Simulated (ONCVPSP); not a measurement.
# Pseudopotential generation for potassium: ONCV, PBEsol

Aim: build the potential from the settings below, then test how well it stands in for the atom: other configurations, scattering, ghost states and the plane-wave cutoff that it needs.

Method: ONCVPSP 4.0.1.1 (patched build), PBEsol, scalar-relativistic.

## (1) Settings

The settings as typed:

| Property | Result |
| --- | --- |
| element | potassium (K, Z = 19) |
| type | optimised norm-conserving Vanderbilt (ONCV) |
| frozen core | [Ne] |
| valence charge | 9 |
| reference configuration | 3s2 3p6 (charge +1) |
| partial waves | 3s: rc 1.15 bohr, ncon 4, nbas 8, qcut 6 1/bohr, 2 projectors, debl 1.4 Ha; 3p: rc 2.15 bohr, ncon 3, nbas 6, qcut 7.9 1/bohr, 2 projectors, debl 3.4 Ha; d scattering state at 0.15 Ha: rc 2.15 bohr, ncon 4, nbas 7, qcut 5.2 1/bohr, 3 projectors, debl 2.9 Ha |
| local potential | polynomial inside 0.90 bohr (lpopt 5, dvloc0 4 Ha) |
| core correction | Teter function, fcfact 5.5, rcfact 1.75 |

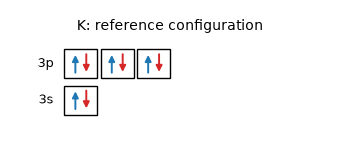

The outer shells as boxes. The arrows follow Hund's rule for the drawing; the calculation itself is spin-unpolarised.

The nodes and maxima of the atom's own shells, from an earlier all-electron run, set the scale for the radii.

All-electron outer shells of the reference configuration (PBEsol, scalar-relativistic, ld1.x):

| shell | level (eV) | outermost node (bohr) | outermost maximum (bohr) |
| --- | --- | --- | --- |
| 3p | -24.83 | 0.45 | 1.15 |
| 4s | -6.07 | 1.56 | 3.51 |
| 3d | -3.73 | – | 1.76 |
| 4p | -3.67 | 1.81 | 4.45 |

## (2) Generation

The input, K.dat:

```
# ATOM AND REFERENCE CONFIGURATION
# atsym  z   nc   nv     iexc    psfile
  K 19.00    3    2  -116133      upf
#
#   n    l    f
    1    0    2.00
    2    0    2.00
    2    1    6.00
    3    0    2.00
    3    1    6.00
#
# PSEUDOPOTENTIAL AND OPTIMIZATION
# lmax
    2
#
#   l,   rc,      ep,       ncon, nbas, qcut
    0    1.15    0.00    4    8    6.00
    1    2.15    0.00    3    6    7.90
    2    2.15    0.15    4    7    5.20
#
# LOCAL POTENTIAL
# lloc, lpopt,  rc(5),   dvloc0
    4    5    0.90    4.00
#
# VANDERBILT-KLEINMAN-BYLANDER PROJECTORs
# l, nproj, debl
    0    2    1.40
    1    2    3.40
    2    3    2.90
#
# MODEL CORE CHARGE
# icmod, fcfact, rcfact
    3    5.50    1.75
#
# LOG DERIVATIVE ANALYSIS
# epsh1, epsh2, depsh
   -3.00    5.00    0.02
#
# OUTPUT GRID
# rlmax, drl
    6.00    0.01
#
# TEST CONFIGURATIONS
# ncnf
    4
# nvcnf
#   n    l    f
    3
    3    0    2.00
    3    1    6.00
    4    0    1.00
#
    3
    3    0    2.00
    3    1    6.00
    4    0    0.50
#
    3
    3    0    2.00
    3    1    6.00
    4    1    1.00
#
    4
    3    0    2.00
    3    1    6.00
    3    2    0.50
    4    0    0.50
#
```

Started as:

```bash
oncvpsp.x < K.dat > K.out
```

The output, K.out (without the consistency checks and plot data):

```text
ONCVPSP  (Optimized Norm-Conservinng Vanderbilt PSeudopotential)
scalar-relativistic version 4.0.1.1, modified

#   n    l    f        energy (Ha)
    1    0    2.00    -1.2948051E+02
    2    0    2.00    -1.3192284E+01
    2    1    6.00    -1.0511035E+01
    3    0    2.00    -1.5191472E+00
    3    1    6.00    -9.1246695E-01

Reference configufation results
  iterations    22
  all-electron total energy (Ha)   -6.01129646D+02

Begin loop to  construct optimized pseudo wave functions
and semi-local pseudopoentials for all angular momenta

WARNING wellstate: negative energy specified for n= 4 l=  0
WARNING scattering state with energy  0.25000000
WARNING will be used for the first projector

   Wellstate for l =  0  n =  4
     eigenvalue =   0.2500
     asymptotic potential =   0.7500
     half-point radius =  2.6898

Calculating optimized projector #   1

 for l=   0

    Fraction of norm inside rc  0.448060
    Optimizing pswf for qcut=   6.02 a_B^-1,  ecut=  18.10 Ha
    Residual kinetic energy error=  4.01D-03 Ha

    Energy error per electron        Cutoff
         Ha          eV             Ha
         0.01000     0.27211       15.61
         0.00100     0.02721       38.74
         0.00010     0.00272      119.86
         0.00001     0.00027      139.79

Calculating optimized projector #   2

 for l=   0

    Fraction of norm inside rc  0.087078
    Optimizing pswf for qcut=   6.02 a_B^-1,  ecut=  18.10 Ha
    Residual kinetic energy error=  1.81D-03 Ha

    Energy error per electron        Cutoff
         Ha          eV             Ha
         0.01000     0.27211       13.43
         0.00100     0.02721       20.16
         0.00010     0.00272       97.09
         0.00001     0.00027      175.22

   Wellstate for l =  1  n =  6
     eigenvalue =   2.4875
     asymptotic potential =   2.9875
     half-point radius =  4.2001

Calculating optimized projector #   1

 for l=   1

    Fraction of norm inside rc  0.884909
    Optimizing pswf for qcut=   7.90 a_B^-1,  ecut=  31.20 Ha
    Residual kinetic energy error=  7.01D-10 Ha

    Energy error per electron        Cutoff
         Ha          eV             Ha
         0.01000     0.27211        8.98
         0.00100     0.02721       12.43
         0.00010     0.00272       15.35
         0.00001     0.00027       18.08

Calculating optimized projector #   2

 for l=   1

    Fraction of norm inside rc  0.143260
    Optimizing pswf for qcut=   7.90 a_B^-1,  ecut=  31.20 Ha
    Residual kinetic energy error=  6.63D-10 Ha

    Energy error per electron        Cutoff
         Ha          eV             Ha
         0.01000     0.27211        9.69
         0.00100     0.02721       13.14
         0.00010     0.00272       15.80
         0.00001     0.00027       18.43

WARNING wellstate: moderately localized bound state found for n= 3 l=  2
WARNING scattering state with energy  0.05000000
WARNING will be used for the first projector

   Wellstate for l =  2  n =  4
     eigenvalue =   0.0500
     asymptotic potential =   0.5500
     half-point radius = 11.3680

   Wellstate for l =  2  n =  6
     eigenvalue =   2.9500
     asymptotic potential =   3.4500
     half-point radius =  4.1202

   Wellstate for l =  2  n =  7
     eigenvalue =   5.8500
     asymptotic potential =   6.3500
     half-point radius =  3.6753

Calculating optimized projector #   1

 for l=   2

    Fraction of norm inside rc  0.167025
    Optimizing pswf for qcut=   5.20 a_B^-1,  ecut=  13.50 Ha
    Residual kinetic energy error=  5.77D-04 Ha

    Energy error per electron        Cutoff
         Ha          eV             Ha
         0.01000     0.27211        9.46
         0.00100     0.02721       12.83
         0.00010     0.00272       31.68
         0.00001     0.00027       39.07

Calculating optimized projector #   2

 for l=   2

    Fraction of norm inside rc  0.171732
    Optimizing pswf for qcut=   5.20 a_B^-1,  ecut=  13.50 Ha
    Residual kinetic energy error=  4.85D-02 Ha

    Energy error per electron        Cutoff
         Ha          eV             Ha
         0.01000     0.27211       23.31
         0.00100     0.02721       46.75
         0.00010     0.00272       53.49
         0.00001     0.00027       69.45

Calculating optimized projector #   3

 for l=   2

    Fraction of norm inside rc  0.125836
    Optimizing pswf for qcut=   5.20 a_B^-1,  ecut=  13.50 Ha
    Residual kinetic energy error=  2.73D-01 Ha

    Energy error per electron        Cutoff
         Ha          eV             Ha
         0.01000     0.27211       21.19
         0.00100     0.02721       35.53
         0.00010     0.00272       52.97
         0.00001     0.00027       59.05

Construct Vanderbilt / Kleinmman-Bylander projectors

B matrix Hermiticity error, ll=   0
   1   2    1.4309E-04

  Orthonormal projector coefficients  1.1721E+01  2.8919E+00

B matrix Hermiticity error, ll=   1
   1   2    1.4669E-04

  Orthonormal projector coefficients  3.5054E+00  6.1403E-01

B matrix Hermiticity error, ll=   2
   1   2   -2.6871E-05
   1   3    1.6591E-05
   2   3    1.1764E-04

  Orthonormal projector coefficients -8.6473E+00 -3.9658E+00 -1.7484E+00

Model core correction analysis
  based on d2Exc/dn_idn_j

d2excae - all-electron derivatives

   -3.719074D-02   -3.298302D-02
   -3.298357D-02   -3.105783D-02

d2excps - pseudofunction derivatives with no core correction

   -3.968997D-02   -3.526926D-02
   -3.526983D-02   -3.290482D-02

rms 2nd derivative error    2.242288E-03

rmatch, rhocmatch    0.6786    6.7312

Teter function model core charge with specified parameters

d2excps - pseudofunction derivatives with core correction

   -3.152807D-02   -2.865715D-02
   -2.865727D-02   -2.756502D-02

rms 2nd derivative error    4.519278E-03

Pseudoatom total energy  -28.409550

Diagnostic tests using Vanderbilt-Kleinman-Bylander pseudopotentials
  1 or more projectors used as specified by nproj input data

   l    rcore       rmatch      e in        delta e   norm test  slope test

   0   1.1556011   1.1906877  -1.5191472  -0.0000181   1.0000750   1.0001251
   0   1.1556011   1.1906877   0.2500000   0.0000044   1.0002396   1.0002396

   1   2.1527715   2.2181344  -0.9124670  -0.0000014   1.0000360   1.0000398
   1   2.1527715   2.2181344   2.4875330   0.0000223   1.0000907   1.0000907

   2   2.1527715   2.2181344   0.0500000   0.0000004   1.0000279   1.0000279
   2   2.1527715   2.2181344   2.9500000   0.0000223   1.0001082   1.0001082
   2   2.1527715   2.2181344   5.8500000   0.0001094   1.0002084   1.0002084

 Testing for bound ghosts
   n   l    E NL Schr. Eq   E Basis Diag.   E Cutoff

   1   0       -1.519165       -1.514003    195.43

   2   1       -0.912468       -0.912368     33.54

   3   2       -0.137157       -0.123399     74.52

 Testing for highly-localized positive-energy ghosts
       l    <radius>/rc     E Basis Diag.   E Cutoff

       0        0.848669        9.331848    195.43  WARNING - GHOST(+)

Test configuration 0

   n   l     f        eae           eps        diff
   1   0  2.0000 -129.48051461
   2   0  2.0000  -13.19228426
   2   1  6.0000  -10.51103545
   3   0  2.0000   -1.51914724   -1.51916532   -1.81D-05
   3   1  6.0000   -0.91246695   -0.91246833   -1.38D-06

    Total energies and differences
      AE_ref= -6.01129646D+02  AE_tst= -6.01129646D+02  dif=  0.00D+00
      PS_ref= -2.84095498D+01  PS_tst= -2.84095498D+01  dif= -1.42D-14
      PSP excitation error=  1.42D-14

Test configuration 1

   n   l     f        eae           eps        diff
   1   0  2.0000 -129.25527904
   2   0  2.0000  -12.96745370
   2   1  6.0000  -10.28620503
   3   0  2.0000   -1.29603918   -1.29606603   -2.69D-05
   3   1  6.0000   -0.69078327   -0.69078537   -2.10D-06
   4   0  1.0000   -0.08457350   -0.08457326    2.38D-07

    Total energies and differences
      AE_ref= -6.01129646D+02  AE_tst= -6.01284626D+02  dif= -1.55D-01
      PS_ref= -2.84095498D+01  PS_tst= -2.85645325D+01  dif= -1.55D-01
      PSP excitation error=  2.80D-06

Test configuration 2

   n   l     f        eae           eps        diff
   1   0  2.0000 -129.35943012
   2   0  2.0000  -13.07142395
   2   1  6.0000  -10.39018018
   3   0  2.0000   -1.39933317   -1.39935703   -2.39D-05
   3   1  6.0000   -0.79362445   -0.79362654   -2.09D-06
   4   0  0.5000   -0.15429955   -0.15429912    4.28D-07

    Total energies and differences
      AE_ref= -6.01129646D+02  AE_tst= -6.01225063D+02  dif= -9.54D-02
      PS_ref= -2.84095498D+01  PS_tst= -2.85049684D+01  dif= -9.54D-02
      PSP excitation error=  1.70D-06

Test configuration 3

   n   l     f        eae           eps        diff
   1   0  2.0000 -129.31072195
   2   0  2.0000  -13.02299260
   2   1  6.0000  -10.34168397
   3   0  2.0000   -1.35123324   -1.35123120    2.04D-06
   3   1  6.0000   -0.74512200   -0.74510291    1.91D-05
   4   1  1.0000   -0.05021149   -0.05021275   -1.26D-06

    Total energies and differences
      AE_ref= -6.01129646D+02  AE_tst= -6.01228854D+02  dif= -9.92D-02
      PS_ref= -2.84095498D+01  PS_tst= -2.85087673D+01  dif= -9.92D-02
      PSP excitation error=  8.80D-06

Test configuration 4

   n   l     f        eae           eps        diff
   1   0  2.0000 -129.29514801
   2   0  2.0000  -13.00603062
   2   1  6.0000  -10.32489535
   3   0  2.0000   -1.33393517   -1.33405377   -1.19D-04
   3   1  6.0000   -0.72859993   -0.72866044   -6.05D-05
   3   2  0.5000   -0.01419123   -0.01418593    5.31D-06
   4   0  0.5000   -0.10344522   -0.10341974    2.55D-05

    Total energies and differences
      AE_ref= -6.01129646D+02  AE_tst= -6.01240230D+02  dif= -1.11D-01
      PS_ref= -2.84095498D+01  PS_tst= -2.85201273D+01  dif= -1.11D-01
      PSP excitation error= -7.30D-06
```

Run time: 5.8 s. Hardware: 1 thread of Neoverse-N1, shared host.

The projector energies used in the s channel were -1.519, 0.250 Ha; the program set a typed value aside. The projector energies used in the d channel were 0.050, 2.950, 5.850 Ha; the program set a typed value aside.

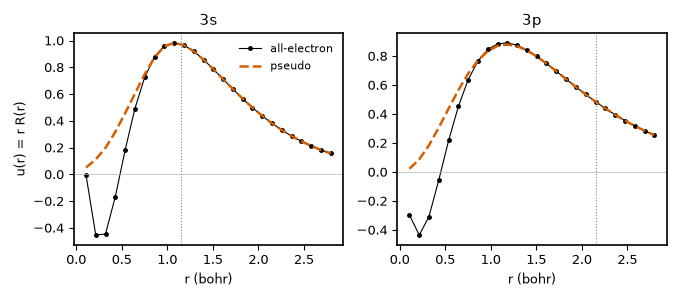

Bound waves of the atom and their pseudo partners (3s, 3p), with the matching radii dotted. The curves join 26 sampled radii, too few to resolve the innermost nodes.

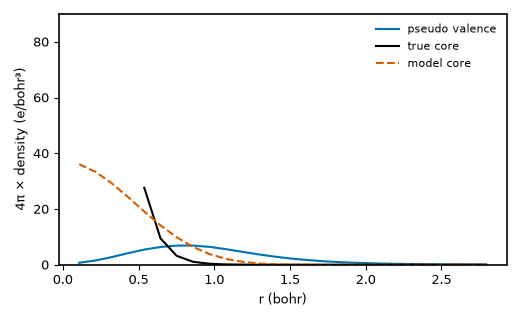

Valence density, true core and model core. The true core is left out near the nucleus, where the program caps it.

## (3) Transferability, from the output's test configurations

Excitation and ionisation energies from 3s2 3p6, with the error of the potential.

| valence configuration | charge | ΔE all-electron (eV) | error AE − PS (meV) |
| --- | --- | --- | --- |
| 3s2 3p6 4s1 | 0 | -4.217 | +0.1 |
| 3s2 3p6 4s0.5 | +0.5 | -2.596 | 0.0 |
| 3s2 3p6 4p1 | 0 | -2.700 | +0.2 |
| 3s2 3p6 3d0.5 4s0.5 | 0 | -3.009 | -0.2 |

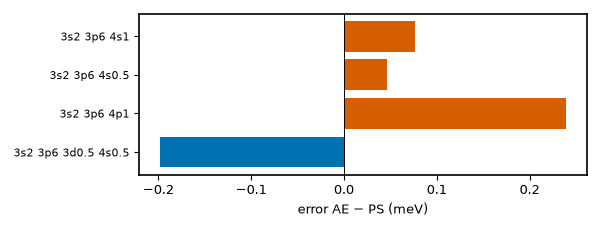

Error of the potential in each test configuration.

## (4) Logarithmic derivatives

Taken from the files of the generation run. The phase is arctan(r·R′/R) of the radial function R, unwrapped, with energies in Ha. A pole is an energy at which the radial function vanishes at the test radius. The pseudo phase is shifted by a multiple of π to meet the all-electron one at the reference energy. Levels narrower than the energy grid can be missing from the poles. The last column is the largest difference on the grid between −0.5 and +0.5 Ha.

```tsv
channel	radius (bohr)	reference (Ha)	poles AE	poles PS	window around the reference with phases within 0.05 rad (Ha)	largest difference near zero (rad)
s	1.17	-1.52	3.17	3.15	the whole range	0.000
p	2.18	-0.91	-0.59, 3.75	-0.59, 3.75	the whole range	0.001
d	2.18	0.05	0.47, 4.05	0.47, 4.05	the whole range	0.002
```

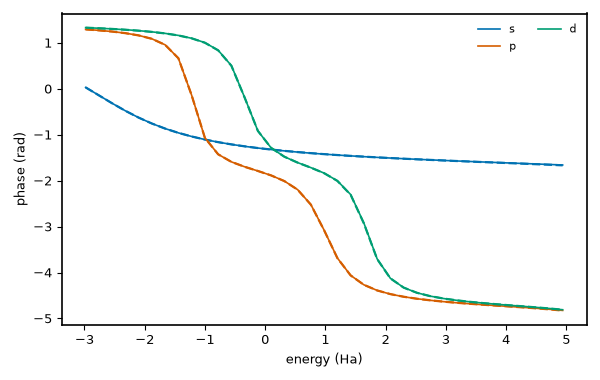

Phases by channel: all-electron solid, pseudo dashed.

## (5) Convergence and ghost test

Read off the output, the cutoffs (Ha) at which the residual kinetic energy of the hardest occupied pseudo-wave falls to 1 and 0.1 mHa per electron: 39 Ha and 120 Ha.

The program's own ghost test: no bound ghost flagged; GHOST(+) flagged for s at 253.9 eV.

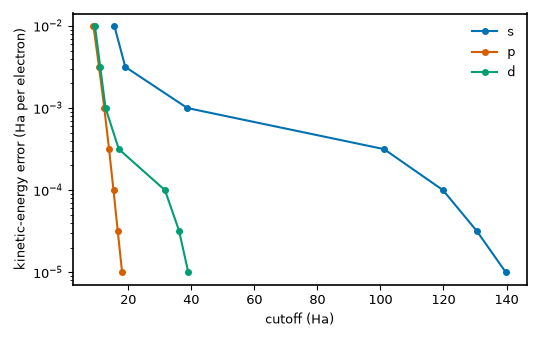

Convergence profile of the first projector's wave in each channel.

## (6) Outcome

```
                                                quantity                                           value
  cutoffs for 1 and 0.1 mHa per electron, occupied waves                                39 Ha and 120 Ha
                                            bound ghosts                                      none found
                                          GHOST(+) flags                                     s at 254 eV
                            largest test error (AE − PS)                       +0.2 meV, for 3s2 3p6 4p1
largest phase difference near zero energy, channels read                                       0.002 rad
 rms error of d²Exc/dn², without and with the model core                               2.24 and 4.52 mHa
                 projector energies reset by the program  s: -1.519, 0.250 Ha; d: 0.050, 2.950, 5.850 Ha
```

What this shows: By total energies transferability is very good: the largest error is 0.2 meV on 2.7 eV, for 3s2 3p6 4p1. By its cutoff, 39 Ha for the looser tolerance, it is hard. The tighter tolerance needs 120 Ha, and converged work needs a cutoff nearer that. At the looser tolerance the 3s wave is the slowest; 3p needs 12 Ha. It is free of bound ghosts as far as tested. Near zero energy the phases of the channels with partial waves agree within 0.002 rad. The program also flags highly localised states, GHOST(+) (s). These are tests on the free atom; a crystal test is still owed.
